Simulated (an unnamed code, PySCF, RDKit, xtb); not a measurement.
**C5H8BN: ranking a sample of isomers**

Which of a sample of isomers of C5H8BN is the most stable in the gas at 298.15 K, and what are its properties? The sample is small against all isomers, and the most stable one of this formula need not be in it.

The funnel: GFN2-xTB relaxations, single points with a density functional, relaxations at r2SCAN-D4/def2-SVP, harmonic vibrations (at GFN2-xTB), and a last energy at a higher level. All values are calculated.

**1. Possible bonding patterns**

Isomers were taken from a list of plausible structures; this is a sample, not all of them. That gives 14 candidates.

| label | SMILES | spin |
| --- | --- | --- |
| c331 | C#CCB(C)N=C | singlet |
| c347 | C#CCC#C[BH2-][NH3+] | singlet |
| c364 | C#C[B@H-]([NH3+])C1=CC1 | singlet |
| c380 | CC#C[BH2-][N+]#CC | singlet |
| c399 | [BH3-][N+]#CCCC#C | singlet |
| c443 | BCn1cccc1 | singlet |
| c625 | [BH3-][N+]#CCC#CC | singlet |
| c642 | C#CC[BH2-][N+]#CC | singlet |
| c674 | C=CCB(C)C#N | singlet |
| c678 | CC1=C[BH2-][N+]#CC1 | singlet |
| c757 | C#C[BH2-][N+]#CCC | singlet |
| c783 | CBn1cccc1 | singlet |
| c790 | C#CB(N)CC=C | singlet |
| c881 | C#C/C=C/CBN | singlet |

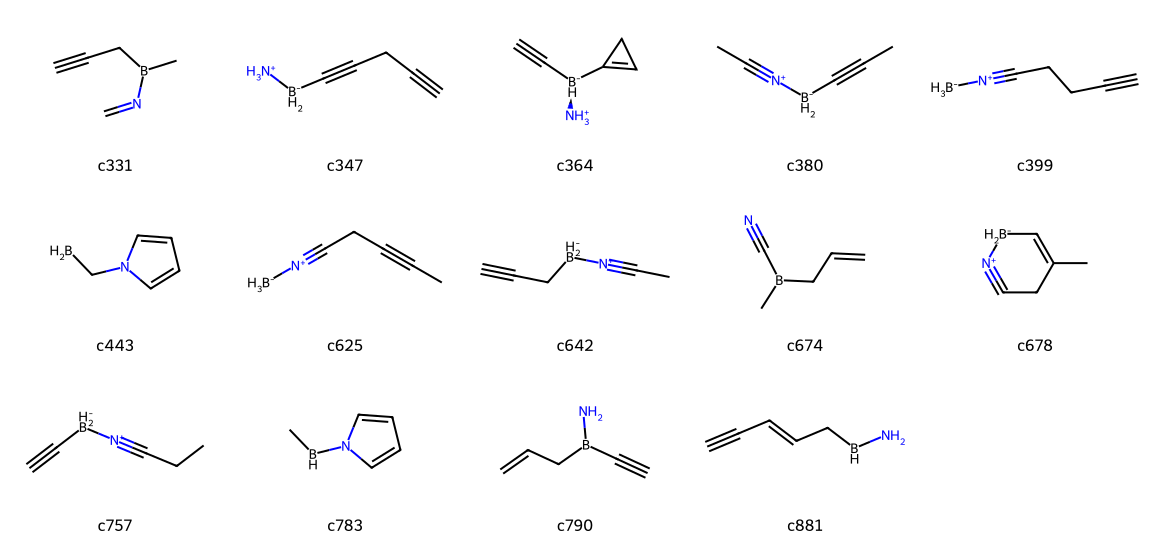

Structural formulas of the candidates.

Candidates are built by distance geometry, with a force field where one applies, in up to four conformers (letters a to d).

**2. Search with GFN2-xTB**

All 29 starts are relaxed the same way. One of them, c674b (taken from a list of plausible isomers, embedded by distance geometry and UFF), in full:

File start.xyz:

```xyz
15
c674b
C     -0.875664    -0.936526     2.512412
C      0.277911    -0.282529     2.246820
C      0.837288    -0.324440     0.823759
C     -0.821611     0.156731    -1.402300
C     -0.004918     2.218475     0.181602
B      0.003337     0.700864    -0.159975
N     -0.013877     3.398165     0.404135
H     -1.234422    -0.919069     3.569569
H     -1.437905    -1.453167     1.746672
H      0.805468     0.190246     2.998622
H      1.901706     0.083622     0.847224
H      0.866815    -1.318050     0.392388
H     -0.758682    -0.932429    -1.451554
H     -0.451511     0.625049    -2.337627
H     -1.880736     0.440475    -1.240803
```

On the command line:

```sh
$ xtb start.xyz --gfn 2 --opt
```

Output (excerpt; [...] marks lines left out):

```text
* xtb version 6.7.1
[...]
          :  # basis functions                  36          :
[...]
          :  # electrons                        36          :
[...]
          :  Hamiltonian                  GFN2-xTB          :
[...]
          :  net charge                          0          :
          :  unpaired electrons                  0          :
[...]
   *** convergence criteria satisfied after 13 iterations ***
[...]
   *** GEOMETRY OPTIMIZATION CONVERGED AFTER 21 ITERATIONS ***
[...]
   *** convergence criteria satisfied after 3 iterations ***
[...]
         ::                     SUMMARY                     ::
         :::::::::::::::::::::::::::::::::::::::::::::::::::::
         :: total energy             -18.844299939778 Eh    ::
         :: gradient norm              0.000900423448 Eh/a0 ::
         :: HOMO-LUMO gap              2.821139966030 eV    ::
         ::.................................................::
         :: SCC energy               -19.192825520308 Eh    ::
         :: -> isotropic ES            0.028659057535 Eh    ::
         :: -> anisotropic ES          0.004742390938 Eh    ::
         :: -> anisotropic XC          0.025436920009 Eh    ::
         :: -> dispersion             -0.008842218233 Eh    ::
         :: repulsion energy           0.348525580529 Eh    ::
         :: add. restraining           0.000000000000 Eh    ::
         :: total charge              -0.000000000000 e     ::
         :::::::::::::::::::::::::::::::::::::::::::::::::::::
[...]
        18        2.0000           -0.3970023             -10.8030 (HOMO)
        19                         -0.2933273              -7.9818 (LUMO)
[...]
          | TOTAL ENERGY              -18.844299939778 Eh   |
          | GRADIENT NORM               0.000900423448 Eh/α |
          | HOMO-LUMO GAP               2.821139966030 eV   |
           -------------------------------------------------
[...]
```

**3. The minima found**

29 of the 29 relaxations converged; 3 ended on a minimum already found. 26 distinct structures remain, the lowest 22 here:

| label | start | SMILES after | spin | energy (kcal/mol) |
| --- | --- | --- | --- | --- |
| c783a | drawn | CBn1cccc1 | singlet | 0.0 |
| c443a | drawn | BCn1cccc1 | singlet | 23.4 |
| c881d | drawn | C#C/C=C/CBN | singlet | 57.5 |
| c881c | drawn | C#C/C=C/CBN | singlet | 58.4 |
| c881b | drawn | C#C/C=C/CBN | singlet | 58.4 |
| c881a | drawn | C#C/C=C/CBN | singlet | 58.6 |
| c678b | drawn | CC1=C[BH2-][N+]#CC1 | singlet | 59.0 |
| c331b | drawn | C#CCB(C)N=C | singlet | 63.6 |
| c331c | drawn | C#CCB(C)N=C | singlet | 64.0 |
| c331d | drawn | C#CCB(C)N=C | singlet | 64.0 |
| c790a | drawn | C#CB(N)CC=C | singlet | 64.1 |
| c790c | drawn | C#CB(N)CC=C | singlet | 64.1 |
| c790b | drawn | C#CB(N)CC=C | singlet | 64.5 |
| c790d | drawn | C#CB(N)CC=C | singlet | 64.6 |
| c625a | drawn | [BH3-][N+]#CCC#CC | singlet | 66.2 |
| c380a | drawn | CC#C[BH2-][N+]#CC | singlet | 67.6 |
| c674b | drawn | C=CCB(C)C#N | singlet | 69.8 |
| c674a | drawn | C=CCB(C)C#N | singlet | 69.9 |
| c674d | drawn | C=CCB(C)C#N | singlet | 70.2 |
| c674c | drawn | C=CCB(C)C#N | singlet | 70.2 |
| c399a | drawn | [BH3-][N+]#CCCC#C | singlet | 72.4 |
| c642a | drawn | C#CC[BH2-][N+]#CC | singlet | 73.6 |

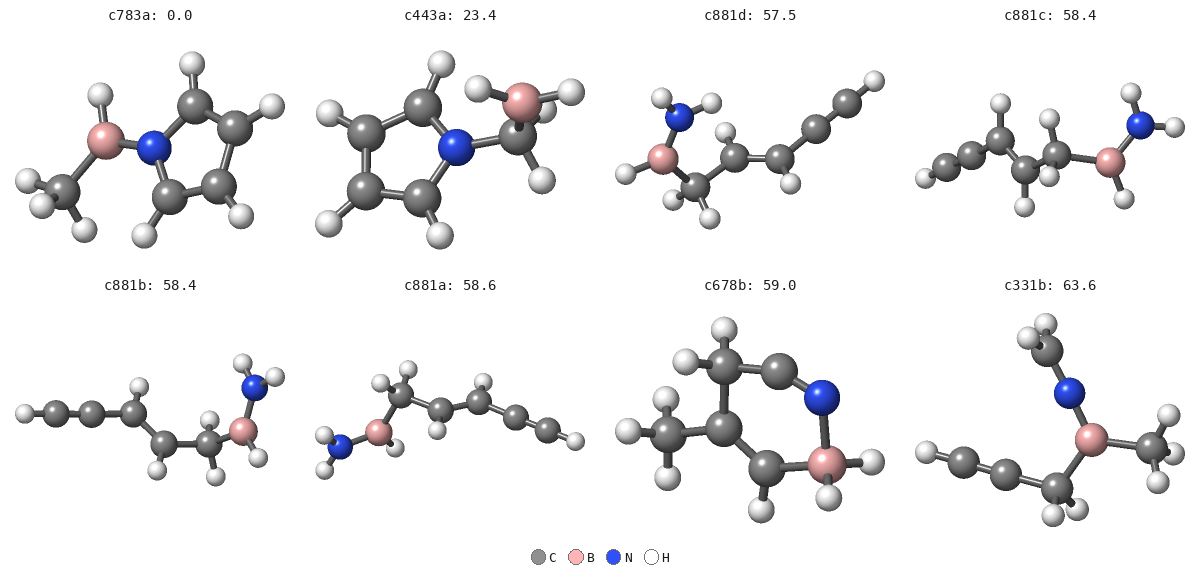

The 8 lowest minima that did not fall apart, with their GFN2-xTB energies in kcal/mol.

**4. Single points on the low minima**

A choice of the minima (the low ones first, few conformers of a pattern, up to a cap) and the lowest that fell apart get a single point at r2SCAN-D4/def2-SVP on the tight-binding geometry, and one at HF/STO-3G for comparison. The lowest singlets are also tried as triplets at the same geometry (label ending in t). The first, c783a:

File input.yaml:

```yaml
crystal:
  periodic: [false, false, false]
  atoms:
    - {symbol: C, position_ang: [-0.843942, 0.526121, 2.722054]}
    - {symbol: C, position_ang: [0.826399, 1.660127, -0.630079]}
    - {symbol: C, position_ang: [1.507178, 0.842550, -1.470242]}
    - {symbol: C, position_ang: [1.485095, -0.457874, -0.891190]}
    - {symbol: C, position_ang: [0.791738, -0.363020, 0.270743]}
    - {symbol: B, position_ang: [-0.379817, 1.461939, 1.539543]}
    - {symbol: N, position_ang: [0.371463, 0.938537, 0.457303]}
    - {symbol: H, position_ang: [-1.452091, -0.301177, 2.358686]}
    - {symbol: H, position_ang: [0.009719, 0.076262, 3.227876]}
    - {symbol: H, position_ang: [-1.425900, 1.050590, 3.474255]}
    - {symbol: H, position_ang: [-0.632952, 2.606435, 1.511059]}
    - {symbol: H, position_ang: [0.618583, 2.708603, -0.706723]}
    - {symbol: H, position_ang: [1.975912, 1.114692, -2.395435]}
    - {symbol: H, position_ang: [1.934633, -1.340946, -1.301926]}
    - {symbol: H, position_ang: [0.559626, -1.121851, 0.990925]}
basis:
  gaussian:
    orbitals: def2-SVP
total_charge: 0
hamiltonian:
  xc: r2scan
  dispersion: d4
scf:
  lower_state_search: off
```

On the command line:

```sh
$ dft run input.yaml --threads 4 --pin off --max-ram 7830MiB --events-out events.jsonl --progress --plain --runs-dir runs
```

Output (excerpt; [...] marks lines left out):

```text
Warning: RAYON_NUM_THREADS=4 ignored (pool sized by the plan → 4); use --threads N
Functional definition: r2SCAN
  name "r2SCAN"
[...]
1580 factors; their error is unknown
[...]
mean field -7472.24321228 eV, -274.5998731828 hartree, gradient 3.1e-6 eV, S^2 0.000000; 0 other end points of the search recorded, 0 dependent functions left out
reference -7472.24322349 eV, -274.5998735949 hartree; 25, 25 occupied and 113, 113 virtual orbitals, 1580 factors
Total energy: -7472.33558855 eV, -274.6032679482 hartree
Checks for a lower state left out: stability, starts, cluster_reference, orbital_swaps, neighbouring_geometries, increment
```

Wall time 1.9 s (4 threads of Arm Neoverse V2, shared host); peak memory 0.18 GiB.

Relative energies in kcal/mol, each column from its lowest structure that stays in one piece:

| label | SMILES | spin | GFN2-xTB | HF/STO-3G | r2SCAN-D4/def2-SVP |
| --- | --- | --- | --- | --- | --- |
| c783a | CBn1cccc1 | singlet | 0.0 | 0.0 | 0.0 |
| c443a | BCn1cccc1 | singlet | 23.4 | 47.6 | 44.2 |
| c881d | C#C/C=C/CBN | singlet | 57.5 | 62.4 | 44.4 |
| c881c | C#C/C=C/CBN | singlet | 58.4 | 62.4 | 46.0 |
| c783at | CBn1cccc1 | triplet | – | – | 76.0 |
| c881dt | C#C/C=C/CBN | triplet | – | – | 120.2 |
| c443at | BCn1cccc1 | triplet | – | – | 130.9 |

**5. Refinement at r2SCAN-D4/def2-SVP**

3 candidates are relaxed at r2SCAN-D4/def2-SVP (chosen among the lowest in one piece). The first, c783a:

input.yaml, as its differences from that of step 4:

```diff
@@ -9,3 +9,3 @@
     - {symbol: B, position_ang: [-0.379817, 1.461939, 1.539543]}
-    - {symbol: N, position_ang: [0.371463, 0.938537, 0.457303]}
+    - {symbol: "N", position_ang: [0.371463, 0.938537, 0.457303]}
     - {symbol: H, position_ang: [-1.452091, -0.301177, 2.358686]}
@@ -19,9 +19,5 @@
 basis:
-  gaussian:
-    orbitals: def2-SVP
-total_charge: 0
-hamiltonian:
-  xc: r2scan
-  dispersion: d4
-scf:
-  lower_state_search: off
+  gaussian: {orbitals: def2-SVP}
+hamiltonian: {xc: r2scan, dispersion: d4}
+scf: {lower_state_search: "off"}
+relax: {f_tol: 0.006}
```

On the command line:

```sh
$ dft run input.yaml --threads 4 --pin off --max-ram 7830MiB --events-out events.jsonl --progress --plain --runs-dir runs
```

Output (excerpt; [...] marks lines left out):

```text
Warning: RAYON_NUM_THREADS=4 ignored (pool sized by the plan → 4); use --threads N
[...]
[... 2 set-up lines as earlier in the session ...]
[...]
1580 factors; their error is unknown
[...]
mean field -7472.24321077 eV, -274.5998731275 hartree, gradient 7.1e-6 eV, S^2 0.000000; 0 other end points of the search recorded, 0 dependent functions left out
[...]
reference -7472.24322198 eV, -274.5998735395 hartree; 25, 25 occupied and 113, 113 virtual orbitals, 1580 factors
[...]
Atom 11 at     0.773471     2.753666    -0.567626 Å, force     0.000077    -0.000017     0.000239 eV/Å
Atom 12 at     1.969183     1.170213    -2.442275 Å, force    -0.000317    -0.000135    -0.000226 eV/Å
Atom 13 at     1.735016    -1.397943    -1.514147 Å, force    -0.000231    -0.000040    -0.000036 eV/Å
Atom 14 at     0.419410    -1.230567     0.855928 Å, force     0.000158    -0.000037     0.000073 eV/Å
Dipole moment:    -0.061345    -0.055240     0.123396 e Å
Checks for a lower state left out: stability, starts, cluster_reference, orbital_swaps, neighbouring_geometries, increment
```

Run time: 70 s. Hardware: 4 threads of Arm Neoverse V2, shared host; peak memory 0.18 GiB.

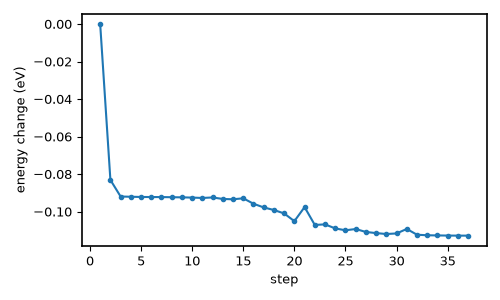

Energy along the run, all evaluated steps.

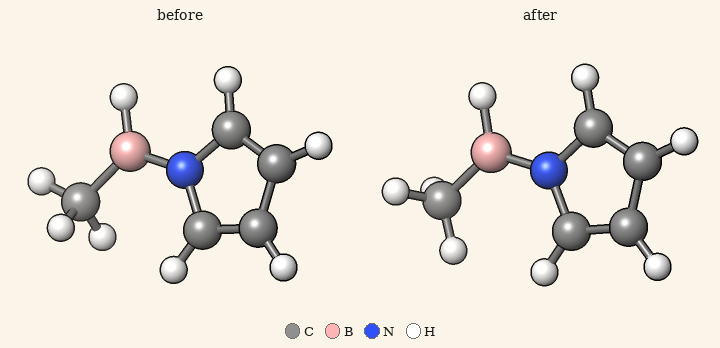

Before and after, at one scale.

After the run. Bond lengths: C2–C3 1.370 Å, C3–C4 1.437 Å, C4–C5 1.371 Å, C1–B6 1.561 Å, C2–N7 1.397 Å, C5–N7 1.396 Å, B6–N7 1.436 Å, C1–H8 1.099 Å, C1–H9 1.105 Å, C1–H10 1.105 Å, B6–H11 1.210 Å, C2–H12 1.088 Å, C3–H13 1.089 Å, C4–H14 1.090 Å, C5–H15 1.087 Å. Some angles: C2–C3–C4 107.2°, C3–C2–N7 109.1°, C3–C4–C5 107.4°, C4–C5–N7 108.9°, C1–B6–N7 123.9°, C2–N7–C5 107.4°, C2–N7–B6 124.6°, C5–N7–B6 128.0°, C2–C3–H13 126.1°, C4–C3–H13 126.8°.

**6. Ranking at r2SCAN-D4/def2-SVP**

| label | spin | r2SCAN-D4/def2-SVP (kcal/mol) | r2SCAN-D4/def2-SVP, relaxed (kcal/mol) | time |
| --- | --- | --- | --- | --- |
| c783a | singlet | 0.0 | 0.0 | 70 s |
| c443a | singlet | 44.2 | 44.3 | 12 s |
| c881d | singlet | 44.4 | 44.8 | 23 s |

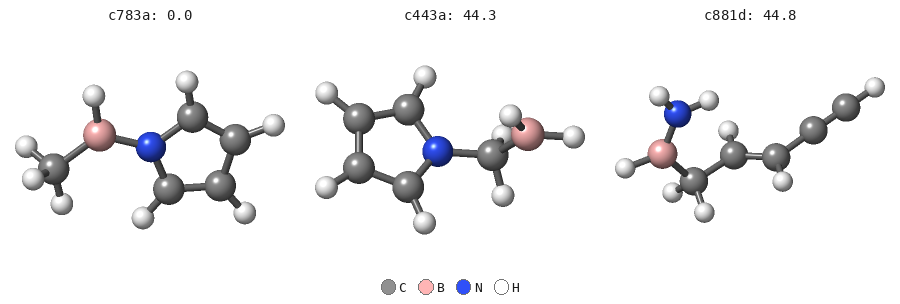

The relaxed structures, with energies at r2SCAN-D4/def2-SVP in kcal/mol.

**7. Are they minima? Harmonic frequencies**

The lowest few in one piece go on as finalists. In this search the thermal terms come from GFN2-xTB at its own nearest minimum. The first, c783a:

File start.xyz:

```xyz
15
c783a
C     -0.818669     0.533987     2.776686
C      0.901498     1.673095    -0.590767
C      1.494771     0.853340    -1.514118
C      1.371835    -0.493374    -1.027094
C      0.709419    -0.436768     0.171571
B     -0.275564     1.417803     1.610031
N      0.409228     0.895619     0.460970
H     -0.656391    -0.549513     2.688826
H     -0.372527     0.876194     3.727654
H     -1.901950     0.714954     2.895361
H     -0.413086     2.620281     1.625849
H      0.773471     2.753666    -0.567626
H      1.969183     1.170213    -2.442275
H      1.735016    -1.397943    -1.514147
H      0.419410    -1.230567     0.855928
```

On the command line:

```sh
$ xtb start.xyz --gfn 2 --ohess tight
```

Output (excerpt; [...] marks lines left out):

```text
[...]
         ::                     SUMMARY                     ::
         :::::::::::::::::::::::::::::::::::::::::::::::::::::
         :: total energy             -18.955371051050 Eh    ::
         :: gradient norm              0.000121692824 Eh/a0 ::
         :: HOMO-LUMO gap              3.448382325747 eV    ::
         ::.................................................::
         :: SCC energy               -19.273798053362 Eh    ::
         :: -> isotropic ES            0.023431199645 Eh    ::
         :: -> anisotropic ES          0.005769739394 Eh    ::
         :: -> anisotropic XC          0.010428143987 Eh    ::
         :: -> dispersion             -0.009759252703 Eh    ::
         :: repulsion energy           0.318427002312 Eh    ::
         :: add. restraining           0.000000000000 Eh    ::
         :: total charge               0.000000000000 e     ::
         :::::::::::::::::::::::::::::::::::::::::::::::::::::
[...]
          | TOTAL ENERGY              -18.955371051052 Eh   |
          | TOTAL ENTHALPY            -18.828088900247 Eh   |
          | TOTAL FREE ENERGY         -18.865423893933 Eh   |
          | GRADIENT NORM               0.000121684112 Eh/α |
[...]
```

**8. Thermal terms of the finalists**

As xtb prints them, at 298.15 K, with its own treatment of low modes:

| label | SMILES | spin | lowest mode (cm⁻¹) | zero-point (kcal/mol) | G − E (kcal/mol) |
| --- | --- | --- | --- | --- | --- |
| c783a | CBn1cccc1 | singlet | 36i | 75.3 | 56.4 |
| c443a | BCn1cccc1 | singlet | 24i | 73.7 | 55.0 |
| c881d | C#C/C=C/CBN | singlet | 47 | 73.2 | 52.3 |

c783a, c443a keep an imaginary mode, a small one that points to a nearly free motion; the harmonic terms are rough for it.

**9. Energies at the top level**

Each finalist gets a single point at CCSD(T)/def2-SVP + MP2/def2-TZVPP - MP2/def2-SVP.

c783a, CCSD(T)/def2-SVP:

File input.yaml:

```yaml
crystal:
  periodic: [false, false, false]
  atoms:
    - {symbol: C, position_ang: [-0.818669, 0.533987, 2.776686]}
    - {symbol: C, position_ang: [0.901498, 1.673095, -0.590767]}
    - {symbol: C, position_ang: [1.494771, 0.853340, -1.514118]}
    - {symbol: C, position_ang: [1.371835, -0.493374, -1.027094]}
    - {symbol: C, position_ang: [0.709419, -0.436768, 0.171571]}
    - {symbol: B, position_ang: [-0.275564, 1.417803, 1.610031]}
    - {symbol: N, position_ang: [0.409228, 0.895619, 0.460970]}
    - {symbol: H, position_ang: [-0.656391, -0.549513, 2.688826]}
    - {symbol: H, position_ang: [-0.372527, 0.876194, 3.727654]}
    - {symbol: H, position_ang: [-1.901950, 0.714954, 2.895361]}
    - {symbol: H, position_ang: [-0.413086, 2.620281, 1.625849]}
    - {symbol: H, position_ang: [0.773471, 2.753666, -0.567626]}
    - {symbol: H, position_ang: [1.969183, 1.170213, -2.442275]}
    - {symbol: H, position_ang: [1.735016, -1.397943, -1.514147]}
    - {symbol: H, position_ang: [0.419410, -1.230567, 0.855928]}
basis:
  gaussian:
    orbitals: def2-SVP
correlation:
  method: ccsd_t
  frozen_orbitals: {B: 1, H: 0, "N": 1, C: 1}
```

On the command line:

```sh
$ dft run input.yaml --threads 4 --pin off --max-ram 7830MiB --events-out events.jsonl --progress --plain --runs-dir runs
```

Output (excerpt; [...] marks lines left out):

```text
Warning: RAYON_NUM_THREADS=4 ignored (pool sized by the plan → 4); use --threads N
Functional definition: HF
  name "HF"
[...]
1434 factors; integrals over basis functions are off by at most 1.4e-3 eV
[...]
mean field -7427.51813812 eV, -272.9562570234 hartree, gradient 4.9e-6 eV, S^2 0.000000; 0 other end points of the search recorded, 0 dependent functions left out; unrestricted orbitals would lower it
7 core orbitals not correlated: weight in the atoms' cores, before any rotation towards them, 1.000 or more for the frozen orbitals, at most 0.000 for the correlated occupied ones
reference -7427.51813812 eV, -272.9562570234 hartree; 18, 18 occupied and 113, 113 virtual orbitals, 1434 factors
second order -24.89672331 eV of doubles, -0.00000000 eV of singles
cycle   1  -25.54234548 eV  change   -6.5e-1 eV  update   1.2e-1
[...]
cycle  10  -26.39745045 eV  change    2.1e-5 eV  update   1.5e-5
perturbative correction -1.03715205 eV, -0.0381146348 hartree
Total energy: -7454.95274062 eV, -273.9644600693 hartree
```

Run time: 24 s. Hardware: 4 threads of Arm Neoverse V2, shared host; peak memory 1.1 GiB.

**10. c783a at MP2/def2-TZVPP**

File input.yaml:

```yaml
crystal:
  periodic: [false, false, false]
  atoms:
    - symbol: C
      position_ang: [-0.818669, 0.533987, 2.776686]
    - symbol: C
      position_ang: [0.901498, 1.673095, -0.590767]
    - symbol: C
      position_ang: [1.494771, 0.853340, -1.514118]
    - symbol: C
      position_ang: [1.371835, -0.493374, -1.027094]
    - symbol: C
      position_ang: [0.709419, -0.436768, 0.171571]
    - symbol: B
      position_ang: [-0.275564, 1.417803, 1.610031]
    - symbol: "N"
      position_ang: [0.409228, 0.895619, 0.460970]
    - symbol: H
      position_ang: [-0.656391, -0.549513, 2.688826]
    - symbol: H
      position_ang: [-0.372527, 0.876194, 3.727654]
    - symbol: H
      position_ang: [-1.901950, 0.714954, 2.895361]
    - symbol: H
      position_ang: [-0.413086, 2.620281, 1.625849]
    - symbol: H
      position_ang: [0.773471, 2.753666, -0.567626]
    - symbol: H
      position_ang: [1.969183, 1.170213, -2.442275]
    - symbol: H
      position_ang: [1.735016, -1.397943, -1.514147]
    - symbol: H
      position_ang: [0.419410, -1.230567, 0.855928]
basis:
  gaussian: {orbitals: def2-TZVPP}
correlation: {method: mp2, frozen_orbitals: {B: 1, H: 0, "N": 1, C: 1}}
```

On the command line:

```sh
$ dft run input.yaml --threads 4 --pin off --max-ram 7830MiB --events-out events.jsonl --progress --plain --runs-dir runs
```

Output (excerpt; [...] marks lines left out):

```text
Warning: RAYON_NUM_THREADS=4 ignored (pool sized by the plan → 4); use --threads N
[... 2 set-up lines as earlier in the session ...]
[...]
1963 factors; integrals over basis functions are off by at most 1.3e-3 eV
[...]
mean field -7435.61852575 eV, -273.2539407780 hartree, gradient 2.8e-6 eV, S^2 0.000000; 0 other end points of the search recorded, 0 dependent functions left out; unrestricted orbitals would lower it
[...]
7 core orbitals not correlated: weight in the atoms' cores, before any rotation towards them, 1.000 or more for the frozen orbitals, at most 0.000 for the correlated occupied ones
reference -7435.61852575 eV, -273.2539407780 hartree; 18, 18 occupied and 304, 304 virtual orbitals, 1963 factors
second order -30.32826786 eV of doubles, -0.00000000 eV of singles
Total energy: -7465.94679360 eV, -274.3684840645 hartree
```

It took 8.4 s on 4 threads of Arm Neoverse V2, shared host; peak memory 1.1 GiB.

[end of part 1 of 2]
